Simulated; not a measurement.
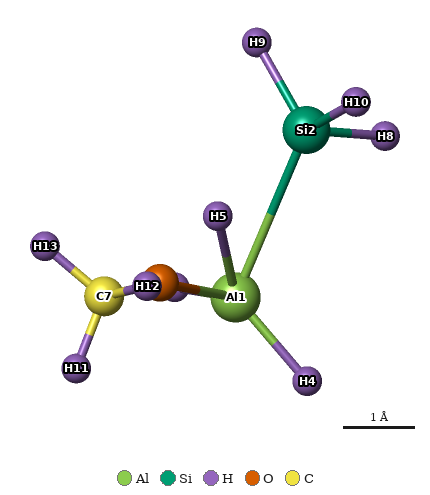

The structure as given in the input (ball-and-stick view, seen at a tilt; atoms are numbered from 1 in the order of the input). Sticks mark near contacts. Bond lengths as drawn: Al–H 1.55 to 1.96 Å, Al–O 2.18 Å, Al–Si 2.71 Å, C–H 1.09 Å, C–O 1.40 Å and H–Si 1.47 to 1.48 Å.

## Geometry relaxation of CH9AlOSi (part 1 of 2)

- system: CH9AlOSi
- method: RKS B3LYP-D4/def2-SVP

The input holds or restrains some coordinates. It belongs to a series of runs on one base structure; here: pulled along the bonds that form and break, towards end B. Figures and captions count atoms from 1; the log counts them from 0 in places.

## The input
```yaml
crystal:
  periodic: [false, false, false]
  atoms:
    - { symbol: Al, position_ang: [-1.4435, -0.6678, 0.5895] }
    - { symbol: Si, position_ang: [1.1096, -1.5603, 0.7838] }
    - { symbol: H, position_ang: [-2.3511, -1.5981, -0.2549] }
    - { symbol: H, position_ang: [-2.0696, -0.163, 1.9203] }
    - { symbol: H, position_ang: [0.3136, -0.0722, -0.0313] }
    - { symbol: O, position_ang: [-0.3925, 0.8872, -0.5117] }
    - { symbol: C, position_ang: [-0.0279, 2.0412, -1.215] }
    - { symbol: H, position_ang: [0.7208, -2.4841, 1.8759] }
    - { symbol: H, position_ang: [1.5983, -2.4767, -0.2647] }
    - { symbol: H, position_ang: [2.3475, -0.9554, 1.3059] }
    - { symbol: H, position_ang: [-0.8848, 2.7157, -1.2686] }
    - { symbol: H, position_ang: [0.7912, 2.5506, -0.6986] }
    - { symbol: H, position_ang: [0.2883, 1.783, -2.2306] }
basis:
  gaussian: { orbitals: def2-SVP }
hamiltonian:
  xc: b3lyp
  dispersion: d4
relax:
  f_tol: 0.15
  max_steps: 25
  restrain:
    - { distance: [0, 5], at: 1.87, k: 30.0 }
    - { distance: [4, 1], at: 1.42, k: 30.0 }
    - { distance: [0, 1], at: 3.62, k: 30.0 }
    - { distance: [4, 5], at: 2.27, k: 30.0 }
```

Launched with:
```bash
dft run input.yaml --threads 2 --pin off --max-ram 3072MiB --backend cpu --events-out ev --progress --plain --runs-dir out
```

## What the program printed
```
The last accepted step is kept in [file] (removed where the run ends without a failure and the disk answers)
Engine: dft, x86_64-unknown-linux-gnu
Functional definition: B3LYP
  parameter a0 = 0.2
  parameter ax = 0.72
  parameter ac = 0.81
  exchange = (1 - a0 - ax)*slater_x + ax*b88_x + a0*exact_x
  correlation = (1 - ac)*vwn_rpa_c + ac*lyp_c
1146 factors; integrals over basis functions are off by at most 3.1e-4 eV
mean field evaluation 1: about -17692.4092 eV, gradient 4.8e1 eV
mean field evaluation 2: about -17671.5690 eV, gradient 1.1e2 eV
mean field evaluation 4: about -17697.6359 eV, gradient 6.4e0 eV
mean field evaluation 8: about -17697.7324 eV, gradient 4.4e-2 eV
mean field -17697.73242219 eV, -650.3796705618 hartree, gradient 5.9e-5 eV, S^2 0.000000; 0 other end points of the search recorded, 0 dependent functions left out
the calculation of the forces begins
reference -17697.73273268 eV, -650.3796819717 hartree; 25, 25 occupied and 84, 84 virtual orbitals, 1146 factors
relax step   1: F+E_penalty+E_count = -17698.08853822 eV  Δ(F+E_penalty+E_count) = +0.000e0 eV  max|allowed force component| = 2.995e0 eV/Å  E_restraint = 31.44721406 eV  max|allowed force component, restraints' pulls added| = 3.147e1 eV/Å  Δτ_max = 0.0000 Å  (23 SCF iters, accepted)
  distance Al 0 - O 5 = 2.1761 Å
  distance H 4 - Si 1 = 1.8742 Å
  distance Al 0 - Si 1 = 2.7116 Å
  distance H 4 - O 5 = 1.2844 Å
these checks for a lower state are left out or cut short: starts, cluster_reference, orbital_swaps, neighbouring_geometries, increment
1146 factors; integrals over basis functions are off by at most 3.2e-4 eV
mean field evaluation 16: about -17697.6281 eV, gradient 7.4e-1 eV
mean field -17697.64563498 eV, -650.3764811903 hartree, gradient 1.4e-5 eV, S^2 0.000000; 0 other end points of the search recorded, 0 dependent functions left out
[... from here on the field's lines of each further geometry are left out, up to the last ...]
relax step   2: F+E_penalty+E_count = -17697.99951273 eV  Δ(F+E_penalty+E_count) = +8.903e-2 eV  max|allowed force component| = 2.536e0 eV/Å  E_restraint = 16.30014544 eV  max|allowed force component, restraints' pulls added| = 2.323e1 eV/Å  Δτ_max = 0.1949 Å  (32 SCF iters, accepted)
relax step   3: F+E_penalty+E_count = -17698.36755009 eV  Δ(F+E_penalty+E_count) = -3.680e-1 eV  max|allowed force component| = 3.043e0 eV/Å  E_restraint = 6.43262843 eV  max|allowed force component, restraints' pulls added| = 1.360e1 eV/Å  Δτ_max = 0.1949 Å  (33 SCF iters, accepted)
relax step   4: F+E_penalty+E_count = -17699.05597388 eV  Δ(F+E_penalty+E_count) = -6.884e-1 eV  max|allowed force component| = 2.152e0 eV/Å  E_restraint = 0.94696111 eV  max|allowed force component, restraints' pulls added| = 4.569e0 eV/Å  Δτ_max = 0.1932 Å  (31 SCF iters, accepted)
relax step   5: F+E_penalty+E_count = -17699.83911254 eV  Δ(F+E_penalty+E_count) = -7.831e-1 eV  max|allowed force component| = 1.765e0 eV/Å  E_restraint = 0.15557755 eV  max|allowed force component, restraints' pulls added| = 9.797e-1 eV/Å  Δτ_max = 0.1948 Å  (26 SCF iters, accepted)
relax step   6: F+E_penalty+E_count = -17699.89530274 eV  Δ(F+E_penalty+E_count) = -5.619e-2 eV  max|allowed force component| = 1.873e0 eV/Å  E_restraint = 0.13852261 eV  max|allowed force component, restraints' pulls added| = 7.942e-1 eV/Å  Δτ_max = 0.2000 Å  (27 SCF iters, accepted)
relax step   7: F+E_penalty+E_count = -17699.91803076 eV  Δ(F+E_penalty+E_count) = -2.273e-2 eV  max|allowed force component| = 1.645e0 eV/Å  E_restraint = 0.12658225 eV  max|allowed force component, restraints' pulls added| = 2.955e-1 eV/Å  Δτ_max = 0.2000 Å  (26 SCF iters, accepted)
relax step   8: F+E_penalty+E_count = -17699.96456610 eV  Δ(F+E_penalty+E_count) = -4.654e-2 eV  max|allowed force component| = 1.487e0 eV/Å  E_restraint = 0.10666698 eV  max|allowed force component, restraints' pulls added| = 1.244e-1 eV/Å  Δτ_max = 0.2000 Å  (26 SCF iters, accepted)
relax step   9: F+E_penalty+E_count = -17699.95537098 eV  Δ(F+E_penalty+E_count) = +9.195e-3 eV  max|allowed force component| = 1.588e0 eV/Å  E_restraint = 0.07466369 eV  max|allowed force component, restraints' pulls added| = 5.428e-1 eV/Å  Δτ_max = 0.1952 Å  (27 SCF iters, accepted)
relax step  10: F+E_penalty+E_count = -17700.01638734 eV  Δ(F+E_penalty+E_count) = -6.102e-2 eV  max|allowed force component| = 1.316e0 eV/Å  E_restraint = 0.08466469 eV  max|allowed force component, restraints' pulls added| = 2.372e-1 eV/Å  Δτ_max = 0.1971 Å  (26 SCF iters, accepted)
relax step  11: F+E_penalty+E_count = -17700.02636345 eV  Δ(F+E_penalty+E_count) = -9.976e-3 eV  max|allowed force component| = 1.453e0 eV/Å  E_restraint = 0.08431791 eV  max|allowed force component, restraints' pulls added| = 5.203e-2 eV/Å  Δτ_max = 0.1177 Å  (25 SCF iters, accepted)
relax step  12: F+E_penalty+E_count = -17700.02546499 eV  Δ(F+E_penalty+E_count) = +8.985e-4 eV  max|allowed force component| = 1.469e0 eV/Å  E_restraint = 0.08272363 eV  max|allowed force component, restraints' pulls added| = 3.272e-1 eV/Å  Δτ_max = 0.1951 Å  (25 SCF iters, accepted)
the calculation of the forces begins
reference -17699.67564581 eV, -650.4510827126 hartree; 25, 25 occupied and 84, 84 virtual orbitals, 1146 factors
relax step  13: F+E_penalty+E_count = -17700.03282544 eV  Δ(F+E_penalty+E_count) = -7.360e-3 eV  max|allowed force component| = 1.445e0 eV/Å  E_restraint = 0.08278701 eV  max|allowed force component, restraints' pulls added| = 6.432e-2 eV/Å  Δτ_max = 0.0269 Å  (27 SCF iters, accepted)
```

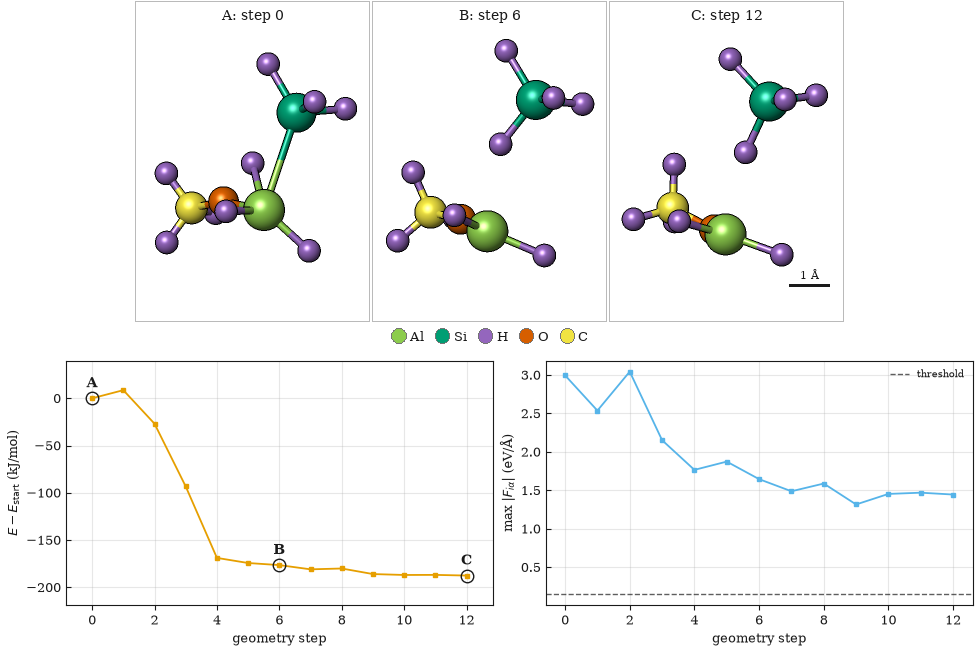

Frames of the restrained relaxation (ball-and-stick view, seen at a tilt) above the curves, on which the letters mark them (the first geometry is step 0 here and step 1 in the log).

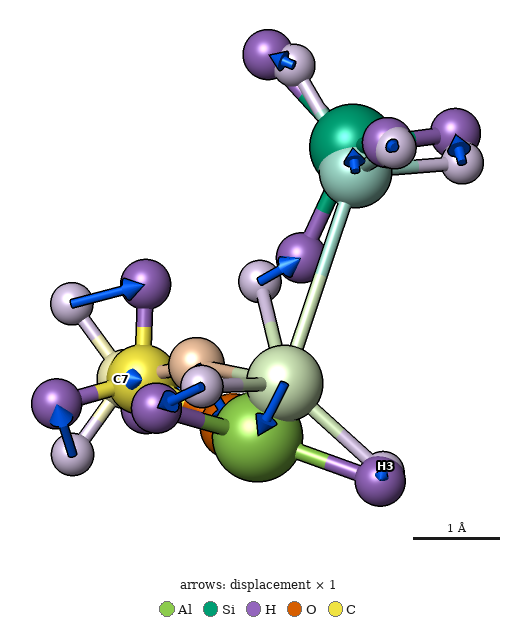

Start (faint) and end (solid) with the displacements as blue arrows, at true length (ball-and-stick view, seen at a tilt). The two geometries are laid on each other by the best rigid fit. The energy falls by 187.6 kJ/mol in 12 geometry steps. Largest force component: 3 eV/Å at the start, 1.4 eV/Å at the end. The largest move after the best rigid fit is that of H12, 0.96 Å. Largest moves by element: H 0.96 Å, O 0.84 Å, Al 0.75 Å, Si 0.34 Å, C 0.31 Å. Among the contacts that change: Al1–Si2 2.712 → 3.617 Å, Si2–H5 1.874 → 1.454 Å, Al1–H5 1.956 → 2.348 Å, Al1–O6 2.176 → 1.805 Å. New bonds form: Si2–H5 (1.87 → 1.45 Å). Among the angles that change: Al1–O6–C7 165.7° → 131.3°, H3–Al1–H4 115.2° → 126.0°, H8–Si2–H10 102.4° → 109.9°. (Atoms are counted from 1 in the order of the input.)

```
  distance Al 0 - O 5 = 1.8051 Å
  distance H 4 - Si 1 = 1.4537 Å
  distance Al 0 - Si 1 = 3.6169 Å
  distance H 4 - O 5 = 2.2826 Å
1146 factors; integrals over basis functions are off by at most 4.4e-4 eV
mean field -17699.67534134 eV, -650.4510715234 hartree, gradient 8.8e-6 eV, S^2 0.000000; 1 other end points of the search recorded, 0 dependent functions left out
the calculation of the forces begins
reference -17699.67564581 eV, -650.4510827126 hartree; 25, 25 occupied and 84, 84 virtual orbitals, 1146 factors
Total energy: -17700.03312991 eV, -650.4642200108 hartree
Atom 0 at    -1.872194    -0.175302     0.225056 Å, force     1.076364     0.846644    -1.444747 eV/Å
Atom 1 at     1.443795    -1.515436     0.763873 Å, force     0.652796    -0.556438     0.341969 eV/Å
Atom 2 at    -2.495289    -1.564079    -0.175450 Å, force    -0.005063     0.008042     0.000593 eV/Å
Atom 3 at    -2.051647     0.557466     1.614095 Å, force    -0.000121     0.003440     0.009602 eV/Å
Atom 4 at     0.422603    -0.667710     0.170656 Å, force    -0.499955     0.361028    -0.166249 eV/Å
Atom 5 at    -0.952283     0.643234    -1.094858 Å, force    -1.160752    -0.641642     1.237393 eV/Å
Atom 6 at    -0.146630     1.783791    -1.086556 Å, force    -0.010541     0.064322     0.001816 eV/Å
Atom 7 at     0.836491    -2.362668     1.830834 Å, force     0.002050     0.028492    -0.002019 eV/Å
Atom 8 at     2.001056    -2.383018    -0.309999 Å, force     0.004170    -0.008579     0.007327 eV/Å
Atom 9 at     2.520356    -0.663623     1.342764 Å, force    -0.024106     0.000506     0.014385 eV/Å
Atom 10 at    -0.592861     2.634710    -0.529082 Å, force     0.035404    -0.058679    -0.029968 eV/Å
Atom 11 at     0.847762     1.584377    -0.629200 Å, force    -0.043218    -0.015699    -0.027431 eV/Å
Atom 12 at     0.038741     2.128359    -2.122134 Å, force    -0.027027    -0.031437     0.057330 eV/Å
Dipole moment:     0.122139     0.065005     0.173485 e Å
```

## Trajectory as extended XYZ (Å, eV, eV/Å), 13 frames, from step=1 to step=13
```
13
Properties=species:S:1:pos:R:3:forces:R:3 step=1 energy=-17698.08854
Al   -1.4435   -0.6678    0.5895    0.8281   1.4695  -0.8324
Si    1.1096   -1.5603    0.7838   -0.1919  -0.3019   0.0070
H    -2.3511   -1.5981   -0.2549    0.0376  -0.3427  -0.4790
H    -2.0696   -0.1630    1.9203    0.1735   0.2422   0.4149
H     0.3136   -0.0722   -0.0313   -0.2682   1.4292  -0.7592
O    -0.3925    0.8872   -0.5117   -0.5121  -2.9950   1.8104
C    -0.0279    2.0412   -1.2150    0.0901  -0.4442   0.2164
H     0.7208   -2.4841    1.8759   -0.3501  -0.1514   0.3197
H     1.5983   -2.4767   -0.2647   -0.1017  -0.1123  -0.4819
H     2.3475   -0.9554    1.3059    0.1735   0.5641   0.1399
H    -0.8848    2.7157   -1.2686   -0.2669   0.2737  -0.0513
H     0.7912    2.5506   -0.6986    0.2661   0.2974   0.0630
H     0.2883    1.7830   -2.2306    0.1218   0.0715  -0.3673
13
Properties=species:S:1:pos:R:3:forces:R:3 step=2 energy=-17697.99951
Al   -1.5620   -0.5582    0.5390    1.8773   2.4915  -1.7200
Si    1.2167   -1.5638    0.7692   -1.6549  -0.2567   0.0751
H    -2.3542   -1.6022   -0.2615   -0.0064  -0.4709  -0.5310
H    -2.0714   -0.1583    1.9276    0.0801   0.2707   0.6766
H     0.4125   -0.2210    0.0463   -0.3143  -0.5024   0.3875
O    -0.4895    0.9171   -0.5163   -0.6282  -2.5365   1.5406
C    -0.0324    2.0415   -1.2147   -0.9809  -0.5421   0.4470
H     0.7209   -2.4812    1.8736   -0.2779   0.3865  -0.1859
H     1.6019   -2.4825   -0.2745    0.2437  -0.4897  -0.8460
H     2.3625   -0.9453    1.3117    1.3945   0.8695   0.6106
H    -0.8856    2.7205   -1.2708   -0.0616   0.7106  -0.3350
H     0.7920    2.5507   -0.6972    0.2145   0.0847   0.1565
H     0.2885    1.7827   -2.2323    0.1140  -0.0151  -0.2762
```

Run time: the B3LYP-D4/def2-SVP relaxation behind this (13 atoms in its input) took 23 s of wall time on 2 threads of Intel Xeon 6975P-C (Granite Rapids), with a peak memory of 0.25 GiB. The host was shared, and the program was a development build.
